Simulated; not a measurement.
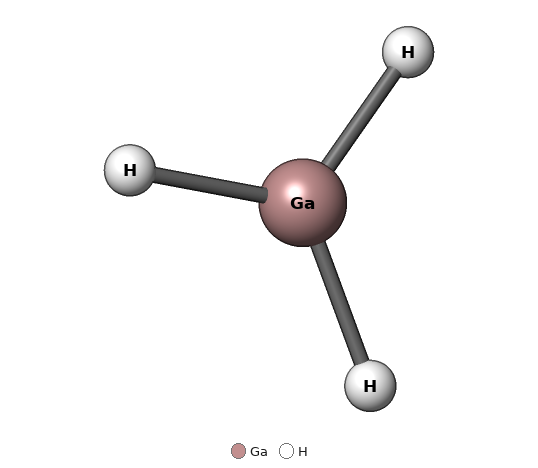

Harmonic vibrations computed with RKS PBE0-D4/def2-TZVP at a stationary point of the same level.

Question: How many imaginary frequencies does it have?

Answer: A minimum: no imaginary frequency, and the lowest mode lies at 724 cm⁻¹.

Question: List the wavenumbers.

Answer: 6 modes: 724, 760, 760, 1978, 1979, 1979 cm⁻¹.

Timing: the PBE0-D4/def2-TZVP vibrational analysis behind this (4 atoms in its input) took 4.5 s (wall time) on 4 threads of Arm Neoverse V2. The host was shared, and the program was a development build.
